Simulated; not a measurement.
TaNH4OF4: molecular dynamics (part 1 of 5)

System: TaNH4OF4.
Method: RKS PBE0/def2-SVP.

It belongs to a series of runs on one base structure; here: dynamics from the highest image of the converged band.

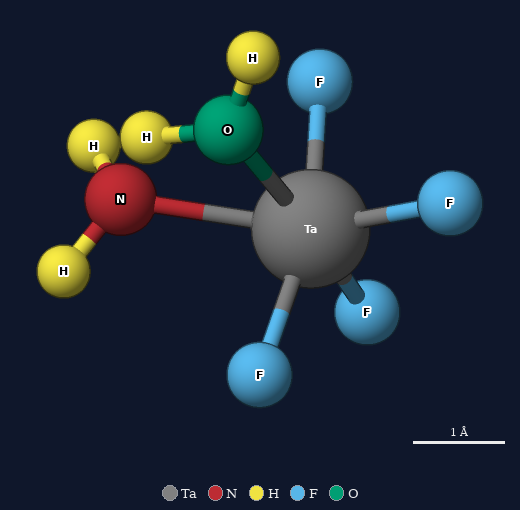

The structure as given in the input (ball-and-stick view, seen at a tilt). Sticks mark near contacts. Bond lengths as drawn: F–Ta 1.87 to 1.89 Å, H–N 1.02 Å, H–O 0.96 to 1.13 Å, N–Ta 2.14 Å and O–Ta 2.15 Å.

## Input
```yaml
crystal:
  periodic: [false, false, false]
  atoms:
    - { symbol: Ta, position_ang: [0.039238, -0.129882, 0.149141] }
    - { symbol: "N", position_ang: [2.170527, -0.074368, 0.273679] }
    - { symbol: H, position_ang: [2.601243, 0.458053, 1.028224] }
    - { symbol: H, position_ang: [2.691681, 0.066037, -0.590602] }
    - { symbol: F, position_ang: [0.135474, 0.48531, 1.926364] }
    - { symbol: F, position_ang: [0.416953, -0.605384, -1.642088] }
    - { symbol: F, position_ang: [-0.548733, 1.546672, -0.42913] }
    - { symbol: F, position_ang: [-1.536109, -1.13757, 0.299757] }
    - { symbol: O, position_ang: [0.921887, -1.995331, 0.764316] }
    - { symbol: H, position_ang: [0.759694, -2.902476, 0.485588] }
    - { symbol: H, position_ang: [1.872146, -1.410266, 0.569449] }
basis:
  gaussian: { orbitals: def2-SVP }
hamiltonian:
  xc: pbe0
md:
  timestep: 0.5
  n_steps: 200
  ensemble: nve
  temperature: 300.0
  initial_velocities: maxwell_boltzmann
  seed: 6338
```

Hardware: 4 threads of Arm Neoverse V1, 24 GiB of memory available, shared host.

Launch command:
```bash
dft run input.yaml --threads 4 --pin off --max-ram 5120MiB --backend cpu --events-out ev --progress --plain --runs-dir out
```

## The program's output
```
Engine: dft, aarch64-unknown-linux-gnu
Functional definition: PBE0
  parameter a = 0.25
  parameter kappa = 0.804
  parameter beta = 0.06672455060314922
  exchange = (1 - a)*pbe_x(kappa = kappa, mu = beta*pi^2/3) + a*exact_x
  correlation = pbe_c(beta = beta)
1424 factors; integrals over basis functions are off by at most 3.2e-4 eV
mean field evaluation 1: about -15990.9719 eV, gradient 8.7e1 eV
mean field evaluation 2: about -15942.7943 eV, gradient 1.9e2 eV
mean field evaluation 4: about -16004.2249 eV, gradient 7.7e0 eV
mean field evaluation 8: about -16004.4183 eV, gradient 4.1e-1 eV
mean field evaluation 16: about -16004.4187 eV, gradient 4.2e-4 eV
mean field -16004.41867043 eV, -588.1515379536 hartree, gradient 4.8e-5 eV, S^2 0.000000; 0 other end points of the search recorded, 0 dependent functions left out
the calculation of the forces begins
reference -16004.41872300 eV, -588.1515398856 hartree; 34, 34 occupied and 102, 102 virtual orbitals, 1424 factors
md step     0: t =     0.00 fs  T =   300.0 K  F+E_penalty+E_count = -16004.41867043 eV  E_kin = 0.349002 eV  conserved = -16004.06966843 eV  (30 SCF iters)
these checks for a lower state are left out or cut short: starts, cluster_reference, orbital_swaps, neighbouring_geometries, increment
1424 factors; integrals over basis functions are off by at most 3.1e-4 eV
mean field -16004.41377070 eV, -588.1513578920 hartree, gradient 2.5e-5 eV, S^2 0.000000; 0 other end points of the search recorded, 0 dependent functions left out
the calculation of the forces begins
reference -16004.41382323 eV, -588.1513598225 hartree; 34, 34 occupied and 102, 102 virtual orbitals, 1424 factors
md step     1: t =     0.50 fs  T =   295.9 K  F+E_penalty+E_count = -16004.41377070 eV  E_kin = 0.344232 eV  conserved = -16004.06953861 eV  (32 SCF iters)
[... from here on the SCF iterations and repeated set-up lines of each step are left out, up to the last step ...]
md step     2: t =     1.00 fs  T =   285.1 K  F+E_penalty+E_count = -16004.40095470 eV  E_kin = 0.331705 eV  conserved = -16004.06924943 eV  (32 SCF iters)
md step     3: t =     1.50 fs  T =   271.4 K  F+E_penalty+E_count = -16004.38468534 eV  E_kin = 0.315756 eV  conserved = -16004.06892935 eV  (32 SCF iters)
md step     4: t =     2.00 fs  T =   259.0 K  F+E_penalty+E_count = -16004.36995885 eV  E_kin = 0.301259 eV  conserved = -16004.06870020 eV  (32 SCF iters)
md step     5: t =     2.50 fs  T =   250.8 K  F+E_penalty+E_count = -16004.36038688 eV  E_kin = 0.291753 eV  conserved = -16004.06863347 eV  (32 SCF iters)
md step     6: t =     3.00 fs  T =   247.8 K  F+E_penalty+E_count = -16004.35705371 eV  E_kin = 0.288322 eV  conserved = -16004.06873191 eV  (32 SCF iters)
md step     7: t =     3.50 fs  T =   248.9 K  F+E_penalty+E_count = -16004.35846963 eV  E_kin = 0.289537 eV  conserved = -16004.06893244 eV  (32 SCF iters)
md step     8: t =     4.00 fs  T =   251.4 K  F+E_penalty+E_count = -16004.36158351 eV  E_kin = 0.292457 eV  conserved = -16004.06912690 eV  (32 SCF iters)
md step     9: t =     4.50 fs  T =   253.0 K  F+E_penalty+E_count = -16004.36350241 eV  E_kin = 0.294300 eV  conserved = -16004.06920279 eV  (32 SCF iters)
md step    10: t =     5.00 fs  T =   252.9 K  F+E_penalty+E_count = -16004.36326545 eV  E_kin = 0.294169 eV  conserved = -16004.06909663 eV  (32 SCF iters)
md step    11: t =     5.50 fs  T =   252.7 K  F+E_penalty+E_count = -16004.36280029 eV  E_kin = 0.293949 eV  conserved = -16004.06885104 eV  (32 SCF iters)
md step    12: t =     6.00 fs  T =   255.8 K  F+E_penalty+E_count = -16004.36624020 eV  E_kin = 0.297614 eV  conserved = -16004.06862625 eV  (32 SCF iters)
md step    13: t =     6.50 fs  T =   265.5 K  F+E_penalty+E_count = -16004.37749078 eV  E_kin = 0.308865 eV  conserved = -16004.06862538 eV  (32 SCF iters)
md step    14: t =     7.00 fs  T =   282.2 K  F+E_penalty+E_count = -16004.39720212 eV  E_kin = 0.328246 eV  conserved = -16004.06895639 eV  (32 SCF iters)
md step    15: t =     7.50 fs  T =   302.3 K  F+E_penalty+E_count = -16004.42121705 eV  E_kin = 0.351697 eV  conserved = -16004.06951976 eV  (32 SCF iters)
md step    16: t =     8.00 fs  T =   319.8 K  F+E_penalty+E_count = -16004.44208677 eV  E_kin = 0.372063 eV  conserved = -16004.07002352 eV  (32 SCF iters)
md step    17: t =     8.50 fs  T =   329.4 K  F+E_penalty+E_count = -16004.45336544 eV  E_kin = 0.383227 eV  conserved = -16004.07013848 eV  (32 SCF iters)
md step    18: t =     9.00 fs  T =   330.6 K  F+E_penalty+E_count = -16004.45433755 eV  E_kin = 0.384613 eV  conserved = -16004.06972495 eV  (32 SCF iters)
md step    19: t =     9.50 fs  T =   329.1 K  F+E_penalty+E_count = -16004.45183547 eV  E_kin = 0.382833 eV  conserved = -16004.06900281 eV  (32 SCF iters)
md step    20: t =    10.00 fs  T =   333.8 K  F+E_penalty+E_count = -16004.45683028 eV  E_kin = 0.388350 eV  conserved = -16004.06848022 eV  (32 SCF iters)
md step    21: t =    10.50 fs  T =   351.1 K  F+E_penalty+E_count = -16004.47706400 eV  E_kin = 0.408484 eV  conserved = -16004.06857977 eV  (32 SCF iters)
md step    22: t =    11.00 fs  T =   379.7 K  F+E_penalty+E_count = -16004.51105354 eV  E_kin = 0.441777 eV  conserved = -16004.06927665 eV  (32 SCF iters)
md step    23: t =    11.50 fs  T =   411.1 K  F+E_penalty+E_count = -16004.54843171 eV  E_kin = 0.478283 eV  conserved = -16004.07014892 eV  (32 SCF iters)
md step    24: t =    12.00 fs  T =   434.3 K  F+E_penalty+E_count = -16004.57597414 eV  E_kin = 0.505222 eV  conserved = -16004.07075193 eV  (33 SCF iters)
md step    25: t =    12.50 fs  T =   441.3 K  F+E_penalty+E_count = -16004.58420905 eV  E_kin = 0.513329 eV  conserved = -16004.07088017 eV  (33 SCF iters)
md step    26: t =    13.00 fs  T =   430.0 K  F+E_penalty+E_count = -16004.57076637 eV  E_kin = 0.500209 eV  conserved = -16004.07055775 eV  (33 SCF iters)
md step    27: t =    13.50 fs  T =   404.3 K  F+E_penalty+E_count = -16004.54030628 eV  E_kin = 0.470386 eV  conserved = -16004.06992045 eV  (33 SCF iters)
md step    28: t =    14.00 fs  T =   372.6 K  F+E_penalty+E_count = -16004.50256253 eV  E_kin = 0.433417 eV  conserved = -16004.06914507 eV  (33 SCF iters)
md step    29: t =    14.50 fs  T =   344.8 K  F+E_penalty+E_count = -16004.46957991 eV  E_kin = 0.401153 eV  conserved = -16004.06842676 eV  (32 SCF iters)
md step    30: t =    15.00 fs  T =   330.6 K  F+E_penalty+E_count = -16004.45260118 eV  E_kin = 0.384651 eV  conserved = -16004.06795026 eV  (32 SCF iters)
md step    31: t =    15.50 fs  T =   336.4 K  F+E_penalty+E_count = -16004.45913268 eV  E_kin = 0.391292 eV  conserved = -16004.06784023 eV  (32 SCF iters)
md step    32: t =    16.00 fs  T =   363.5 K  F+E_penalty+E_count = -16004.49096739 eV  E_kin = 0.422839 eV  conserved = -16004.06812869 eV  (32 SCF iters)
md step    33: t =    16.50 fs  T =   408.2 K  F+E_penalty+E_count = -16004.54366547 eV  E_kin = 0.474896 eV  conserved = -16004.06876915 eV  (32 SCF iters)
md step    34: t =    17.00 fs  T =   462.2 K  F+E_penalty+E_count = -16004.60735025 eV  E_kin = 0.537688 eV  conserved = -16004.06966234 eV  (32 SCF iters)
md step    35: t =    17.50 fs  T =   513.9 K  F+E_penalty+E_count = -16004.66847744 eV  E_kin = 0.597836 eV  conserved = -16004.07064104 eV  (32 SCF iters)
md step    36: t =    18.00 fs  T =   551.3 K  F+E_penalty+E_count = -16004.71276691 eV  E_kin = 0.641357 eV  conserved = -16004.07140962 eV  (32 SCF iters)
md step    37: t =    18.50 fs  T =   566.1 K  F+E_penalty+E_count = -16004.73003499 eV  E_kin = 0.658509 eV  conserved = -16004.07152597 eV  (32 SCF iters)
md step    38: t =    19.00 fs  T =   558.9 K  F+E_penalty+E_count = -16004.72078597 eV  E_kin = 0.650164 eV  conserved = -16004.07062186 eV  (32 SCF iters)
md step    39: t =    19.50 fs  T =   543.3 K  F+E_penalty+E_count = -16004.70093132 eV  E_kin = 0.632016 eV  conserved = -16004.06891563 eV  (33 SCF iters)
md step    40: t =    20.00 fs  T =   541.4 K  F+E_penalty+E_count = -16004.69738521 eV  E_kin = 0.629883 eV  conserved = -16004.06750185 eV  (33 SCF iters)
md step    41: t =    20.50 fs  T =   570.7 K  F+E_penalty+E_count = -16004.73150119 eV  E_kin = 0.663915 eV  conserved = -16004.06758592 eV  (32 SCF iters)
md step    42: t =    21.00 fs  T =   629.8 K  F+E_penalty+E_count = -16004.80187123 eV  E_kin = 0.732697 eV  conserved = -16004.06917405 eV  (32 SCF iters)
md step    43: t =    21.50 fs  T =   699.1 K  F+E_penalty+E_count = -16004.88433502 eV  E_kin = 0.813299 eV  conserved = -16004.07103565 eV  (32 SCF iters)
md step    44: t =    22.00 fs  T =   754.4 K  F+E_penalty+E_count = -16004.94965755 eV  E_kin = 0.877649 eV  conserved = -16004.07200843 eV  (32 SCF iters)
md step    45: t =    22.50 fs  T =   781.6 K  F+E_penalty+E_count = -16004.98106460 eV  E_kin = 0.909225 eV  conserved = -16004.07183945 eV  (32 SCF iters)
md step    46: t =    23.00 fs  T =   780.6 K  F+E_penalty+E_count = -16004.97908648 eV  E_kin = 0.908143 eV  conserved = -16004.07094394 eV  (32 SCF iters)
md step    47: t =    23.50 fs  T =   761.8 K  F+E_penalty+E_count = -16004.95609258 eV  E_kin = 0.886234 eV  conserved = -16004.06985842 eV  (31 SCF iters)
md step    48: t =    24.00 fs  T =   738.7 K  F+E_penalty+E_count = -16004.92825924 eV  E_kin = 0.859313 eV  conserved = -16004.06894628 eV  (32 SCF iters)
md step    49: t =    24.50 fs  T =   723.2 K  F+E_penalty+E_count = -16004.90969368 eV  E_kin = 0.841326 eV  conserved = -16004.06836754 eV  (32 SCF iters)
md step    50: t =    25.00 fs  T =   723.3 K  F+E_penalty+E_count = -16004.90957268 eV  E_kin = 0.841416 eV  conserved = -16004.06815714 eV  (33 SCF iters)
md step    51: t =    25.50 fs  T =   741.8 K  F+E_penalty+E_count = -16004.93130089 eV  E_kin = 0.862992 eV  conserved = -16004.06830870 eV  (33 SCF iters)
md step    52: t =    26.00 fs  T =   776.8 K  F+E_penalty+E_count = -16004.97250290 eV  E_kin = 0.903694 eV  conserved = -16004.06880939 eV  (33 SCF iters)
md step    53: t =    26.50 fs  T =   821.5 K  F+E_penalty+E_count = -16005.02530652 eV  E_kin = 0.955682 eV  conserved = -16004.06962496 eV  (33 SCF iters)
md step    54: t =    27.00 fs  T =   865.2 K  F+E_penalty+E_count = -16005.07713154 eV  E_kin = 1.006490 eV  conserved = -16004.07064176 eV  (33 SCF iters)
md step    55: t =    27.50 fs  T =   895.1 K  F+E_penalty+E_count = -16005.11284844 eV  E_kin = 1.041273 eV  conserved = -16004.07157548 eV  (33 SCF iters)
md step    56: t =    28.00 fs  T =   900.5 K  F+E_penalty+E_count = -16005.11953539 eV  E_kin = 1.047610 eV  conserved = -16004.07192545 eV  (33 SCF iters)
md step    57: t =    28.50 fs  T =   879.3 K  F+E_penalty+E_count = -16005.09410463 eV  E_kin = 1.022924 eV  conserved = -16004.07118024 eV  (33 SCF iters)
md step    58: t =    29.00 fs  T =   843.1 K  F+E_penalty+E_count = -16005.05021804 eV  E_kin = 0.980806 eV  conserved = -16004.06941201 eV  (31 SCF iters)
md step    59: t =    29.50 fs  T =   815.0 K  F+E_penalty+E_count = -16005.01588798 eV  E_kin = 0.948137 eV  conserved = -16004.06775079 eV  (33 SCF iters)
md step    60: t =    30.00 fs  T =   815.4 K  F+E_penalty+E_count = -16005.01621918 eV  E_kin = 0.948575 eV  conserved = -16004.06764434 eV  (33 SCF iters)
md step    61: t =    30.50 fs  T =   845.4 K  F+E_penalty+E_count = -16005.05276555 eV  E_kin = 0.983523 eV  conserved = -16004.06924266 eV  (32 SCF iters)
md step    62: t =    31.00 fs  T =   885.7 K  F+E_penalty+E_count = -16005.10150328 eV  E_kin = 1.030319 eV  conserved = -16004.07118441 eV  (32 SCF iters)
md step    63: t =    31.50 fs  T =   911.2 K  F+E_penalty+E_count = -16005.13218809 eV  E_kin = 1.060037 eV  conserved = -16004.07215066 eV  (32 SCF iters)
md step    64: t =    32.00 fs  T =   907.9 K  F+E_penalty+E_count = -16005.12810509 eV  E_kin = 1.056198 eV  conserved = -16004.07190663 eV  (31 SCF iters)
md step    65: t =    32.50 fs  T =   876.7 K  F+E_penalty+E_count = -16005.09083098 eV  E_kin = 1.019868 eV  conserved = -16004.07096340 eV  (32 SCF iters)
md step    66: t =    33.00 fs  T =   828.3 K  F+E_penalty+E_count = -16005.03348563 eV  E_kin = 0.963592 eV  conserved = -16004.06989384 eV  (32 SCF iters)
md step    67: t =    33.50 fs  T =   776.3 K  F+E_penalty+E_count = -16004.97211874 eV  E_kin = 0.903084 eV  conserved = -16004.06903446 eV  (33 SCF iters)
md step    68: t =    34.00 fs  T =   732.1 K  F+E_penalty+E_count = -16004.92016321 eV  E_kin = 0.851655 eV  conserved = -16004.06850820 eV  (34 SCF iters)
md step    69: t =    34.50 fs  T =   703.0 K  F+E_penalty+E_count = -16004.88610128 eV  E_kin = 0.817772 eV  conserved = -16004.06832955 eV  (34 SCF iters)
md step    70: t =    35.00 fs  T =   691.5 K  F+E_penalty+E_count = -16004.87294685 eV  E_kin = 0.804464 eV  conserved = -16004.06848247 eV  (33 SCF iters)
md step    71: t =    35.50 fs  T =   695.8 K  F+E_penalty+E_count = -16004.87837796 eV  E_kin = 0.809423 eV  conserved = -16004.06895508 eV  (33 SCF iters)
md step    72: t =    36.00 fs  T =   709.4 K  F+E_penalty+E_count = -16004.89499398 eV  E_kin = 0.825271 eV  conserved = -16004.06972300 eV  (33 SCF iters)
md step    73: t =    36.50 fs  T =   722.3 K  F+E_penalty+E_count = -16004.91096943 eV  E_kin = 0.840298 eV  conserved = -16004.07067102 eV  (33 SCF iters)
md step    74: t =    37.00 fs  T =   722.7 K  F+E_penalty+E_count = -16004.91224393 eV  E_kin = 0.840759 eV  conserved = -16004.07148483 eV  (33 SCF iters)
md step    75: t =    37.50 fs  T =   701.5 K  F+E_penalty+E_count = -16004.88766720 eV  E_kin = 0.816028 eV  conserved = -16004.07163920 eV  (33 SCF iters)
md step    76: t =    38.00 fs  T =   658.6 K  F+E_penalty+E_count = -16004.83682997 eV  E_kin = 0.766133 eV  conserved = -16004.07069698 eV  (31 SCF iters)
md step    77: t =    38.50 fs  T =   607.6 K  F+E_penalty+E_count = -16004.77574934 eV  E_kin = 0.706821 eV  conserved = -16004.06892836 eV  (31 SCF iters)
md step    78: t =    39.00 fs  T =   570.9 K  F+E_penalty+E_count = -16004.73176056 eV  E_kin = 0.664207 eV  conserved = -16004.06755319 eV  (33 SCF iters)
md step    79: t =    39.50 fs  T =   565.3 K  F+E_penalty+E_count = -16004.72538435 eV  E_kin = 0.657637 eV  conserved = -16004.06774757 eV  (31 SCF iters)
md step    80: t =    40.00 fs  T =   588.3 K  F+E_penalty+E_count = -16004.75367080 eV  E_kin = 0.684358 eV  conserved = -16004.06931327 eV  (32 SCF iters)
md step    81: t =    40.50 fs  T =   620.6 K  F+E_penalty+E_count = -16004.79295499 eV  E_kin = 0.722004 eV  conserved = -16004.07095064 eV  (31 SCF iters)
md step    82: t =    41.00 fs  T =   641.1 K  F+E_penalty+E_count = -16004.81744787 eV  E_kin = 0.745782 eV  conserved = -16004.07166607 eV  (32 SCF iters)
md step    83: t =    41.50 fs  T =   638.8 K  F+E_penalty+E_count = -16004.81446084 eV  E_kin = 0.743091 eV  conserved = -16004.07136941 eV  (32 SCF iters)
md step    84: t =    42.00 fs  T =   615.8 K  F+E_penalty+E_count = -16004.78687049 eV  E_kin = 0.716394 eV  conserved = -16004.07047606 eV  (32 SCF iters)
md step    85: t =    42.50 fs  T =   582.8 K  F+E_penalty+E_count = -16004.74746594 eV  E_kin = 0.678027 eV  conserved = -16004.06943895 eV  (31 SCF iters)
md step    86: t =    43.00 fs  T =   553.1 K  F+E_penalty+E_count = -16004.71201134 eV  E_kin = 0.643439 eV  conserved = -16004.06857188 eV  (32 SCF iters)
md step    87: t =    43.50 fs  T =   538.2 K  F+E_penalty+E_count = -16004.69410533 eV  E_kin = 0.626066 eV  conserved = -16004.06803980 eV  (31 SCF iters)
md step    88: t =    44.00 fs  T =   545.3 K  F+E_penalty+E_count = -16004.70228728 eV  E_kin = 0.634389 eV  conserved = -16004.06789788 eV  (32 SCF iters)
md step    89: t =    44.50 fs  T =   576.6 K  F+E_penalty+E_count = -16004.73890819 eV  E_kin = 0.670762 eV  conserved = -16004.06814656 eV  (32 SCF iters)
md step    90: t =    45.00 fs  T =   628.6 K  F+E_penalty+E_count = -16004.80000584 eV  E_kin = 0.731236 eV  conserved = -16004.06876960 eV  (32 SCF iters)
md step    91: t =    45.50 fs  T =   692.8 K  F+E_penalty+E_count = -16004.87566322 eV  E_kin = 0.805947 eV  conserved = -16004.06971642 eV  (32 SCF iters)
md step    92: t =    46.00 fs  T =   756.7 K  F+E_penalty+E_count = -16004.95111225 eV  E_kin = 0.880288 eV  conserved = -16004.07082441 eV  (31 SCF iters)
md step    93: t =    46.50 fs  T =   806.3 K  F+E_penalty+E_count = -16005.00970599 eV  E_kin = 0.937985 eV  conserved = -16004.07172072 eV  (32 SCF iters)
md step    94: t =    47.00 fs  T =   831.3 K  F+E_penalty+E_count = -16005.03898012 eV  E_kin = 0.967137 eV  conserved = -16004.07184303 eV  (32 SCF iters)
md step    95: t =    47.50 fs  T =   832.3 K  F+E_penalty+E_count = -16005.03902399 eV  E_kin = 0.968245 eV  conserved = -16004.07077931 eV  (32 SCF iters)
md step    96: t =    48.00 fs  T =   824.2 K  F+E_penalty+E_count = -16005.02771813 eV  E_kin = 0.958816 eV  conserved = -16004.06890223 eV  (32 SCF iters)
md step    97: t =    48.50 fs  T =   830.8 K  F+E_penalty+E_count = -16005.03401891 eV  E_kin = 0.966460 eV  conserved = -16004.06755938 eV  (30 SCF iters)
md step    98: t =    49.00 fs  T =   868.1 K  F+E_penalty+E_count = -16005.07785102 eV  E_kin = 1.009862 eV  conserved = -16004.06798858 eV  (32 SCF iters)
md step    99: t =    49.50 fs  T =   930.6 K  F+E_penalty+E_count = -16005.15252612 eV  E_kin = 1.082606 eV  conserved = -16004.06991970 eV  (32 SCF iters)
md step   100: t =    50.00 fs  T =   994.4 K  F+E_penalty+E_count = -16005.22865795 eV  E_kin = 1.156791 eV  conserved = -16004.07186651 eV  (32 SCF iters)
md step   101: t =    50.50 fs  T =  1034.1 K  F+E_penalty+E_count = -16005.27564666 eV  E_kin = 1.202990 eV  conserved = -16004.07265691 eV  (32 SCF iters)
md step   102: t =    51.00 fs  T =  1037.9 K  F+E_penalty+E_count = -16005.27958909 eV  E_kin = 1.207410 eV  conserved = -16004.07217908 eV  (32 SCF iters)
md step   103: t =    51.50 fs  T =  1010.1 K  F+E_penalty+E_count = -16005.24606921 eV  E_kin = 1.175070 eV  conserved = -16004.07099955 eV  (32 SCF iters)
md step   104: t =    52.00 fs  T =   964.9 K  F+E_penalty+E_count = -16005.19225216 eV  E_kin = 1.122490 eV  conserved = -16004.06976219 eV  (32 SCF iters)
md step   105: t =    52.50 fs  T =   918.2 K  F+E_penalty+E_count = -16005.13704586 eV  E_kin = 1.068175 eV  conserved = -16004.06887059 eV  (32 SCF iters)
md step   106: t =    53.00 fs  T =   882.0 K  F+E_penalty+E_count = -16005.09450879 eV  E_kin = 1.026059 eV  conserved = -16004.06845024 eV  (32 SCF iters)
md step   107: t =    53.50 fs  T =   862.2 K  F+E_penalty+E_count = -16005.07144531 eV  E_kin = 1.002984 eV  conserved = -16004.06846091 eV  (32 SCF iters)
md step   108: t =    54.00 fs  T =   858.6 K  F+E_penalty+E_count = -16005.06771167 eV  E_kin = 0.998886 eV  conserved = -16004.06882608 eV  (32 SCF iters)
md step   109: t =    54.50 fs  T =   866.4 K  F+E_penalty+E_count = -16005.07736017 eV  E_kin = 1.007873 eV  conserved = -16004.06948701 eV  (32 SCF iters)
md step   110: t =    55.00 fs  T =   876.3 K  F+E_penalty+E_count = -16005.08979211 eV  E_kin = 1.019433 eV  conserved = -16004.07035943 eV  (32 SCF iters)
md step   111: t =    55.50 fs  T =   877.0 K  F+E_penalty+E_count = -16005.09149920 eV  E_kin = 1.020267 eV  conserved = -16004.07123244 eV  (32 SCF iters)
```

The PBE0/def2-SVP dynamics run behind this (11 atoms in its input) took 10 min of wall time on 4 threads of Arm Neoverse V1. The machine was shared, and the program was a development build.
